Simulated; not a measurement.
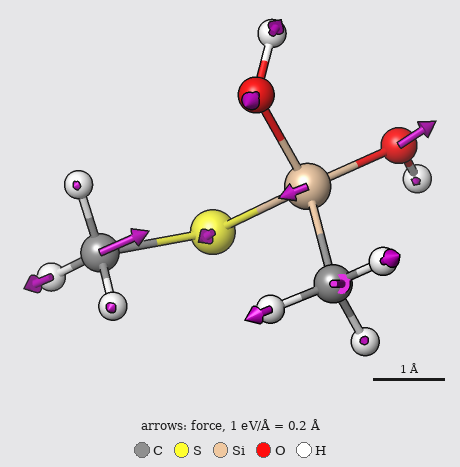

Starting geometry of C2H8O2SSi with the computed forces as purple arrows. A ball-and-stick model, seen at a tilt.

The run was meant to prepare an end point of a later path (torsion) calculation, from a guessed geometry; whether the relaxed structure still is that end point isn't judged here.

Method: RKS PBE/STO-3G.

Input file:
```yaml
crystal:
  periodic: [false, false, false]
  atoms:
    - { symbol: C, position_ang: [0.0074, -2.3013, 0.3734] }
    - { symbol: S, position_ang: [-1.3253, -0.9877, 0.299] }
    - { symbol: Si, position_ang: [-0.2446, 0.8383, 0.2258] }
    - { symbol: C, position_ang: [0.7149, 0.9909, -1.3875] }
    - { symbol: O, position_ang: [-1.3334, 2.0116, 0.4925] }
    - { symbol: O, position_ang: [0.8045, 0.8306, 1.5391] }
    - { symbol: H, position_ang: [0.6223, -2.2095, -0.5226] }
    - { symbol: H, position_ang: [-0.4774, -3.2238, 0.3872] }
    - { symbol: H, position_ang: [0.5806, -2.1273, 1.2993] }
    - { symbol: H, position_ang: [1.1966, 1.923, -1.4329] }
    - { symbol: H, position_ang: [1.3474, 0.1674, -1.5149] }
    - { symbol: H, position_ang: [-0.0516, 0.9618, -2.1983] }
    - { symbol: H, position_ang: [-2.2587, 1.8639, 0.1138] }
    - { symbol: H, position_ang: [0.4045, 1.233, 2.3549] }
basis:
  gaussian: { orbitals: STO-3G }
hamiltonian:
  xc: pbe
relax:
  f_tol: 0.015
  max_steps: 40
```

Command:
```bash
dft run input.yaml --threads 1 --pin off --max-ram 2048MiB --backend cpu --events-out ev --progress --plain --runs-dir out
```

Is this structure relaxed? If not, where do the atoms go?

It isn't relaxed: the largest force vector, on C1, is 4.01 eV/Å. The final displacements have little in common with the starting forces (cosine between the two patterns 0.09). After 21 accepted moves (22 points after the start) the energy has fallen by 0.840 eV. Largest force component: 4 eV/Å at the start, 0.011 eV/Å at the end. The line search rejected the trial step at point 8 of the run, counted from 0. The largest moves after the best rigid fit, 0.59 Å, are those of H9 and H12. Largest moves by element: H 0.59 Å, S 0.42 Å, O 0.39 Å, C 0.24 Å, Si 0.17 Å. Among the contacts that change: Si3–O5 1.623 → 1.733 Å, C1–H8 1.042 → 1.106 Å, C4–H10 1.050 → 1.103 Å, S2–Si3 2.123 → 2.167 Å. Among the angles between lasting bonds that change: Si3–O5–H13 116.6° → 103.1°, Si3–O6–H14 112.9° → 103.2°, S2–Si3–O6 106.7° → 115.1°. Among other motions, groups turn about Si3–O6 by about 30°, S2–Si3 by about 25°. Cost: 63 s on 1 thread of Intel(R) Xeon(R) Platinum 8488C (Sapphire Rapids), with other jobs on the host, peak memory 0.17 GiB.

Limits of the set-up: STO-3G is a minimal basis, so the numbers are rough.
